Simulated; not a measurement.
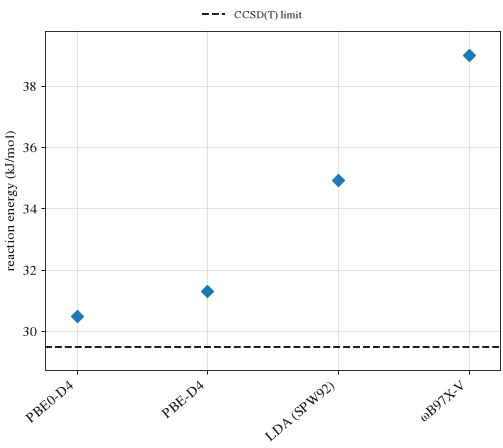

Electronic reaction energy of AlBH₃F (F[BH][AlH2]) + HCl (Cl) → AlBH₃Cl ([AlH2][BH]Cl) + HF (F) (SMILES in brackets) at several levels (functionals in def2-TZVPP unless a basis is named), isolated molecules at PBE0-D4 triple-zeta geometries, minima by their frequencies, no zero-point or thermal terms. The line is frozen-core CCSD(T) at the basis limit (MP2 extrapolated from triple and quadruple zeta, plus CCSD(T) less MP2 in a smaller set). The limit lies 4.9 kJ/mol from CCSD(T)/def2-TZVPP, so the line itself is uncertain by a part of that.

**What range do the values span, the line included?**

From 29.5 kJ/mol (CCSD(T) limit) to 39.0 kJ/mol (ωB97X-V).

**Which level comes closest to the line (CCSD(T) limit), and which misses most?**

Closest PBE0-D4 (30.5 kJ/mol), against 29.5 kJ/mol; farthest ωB97X-V (39.0 kJ/mol).
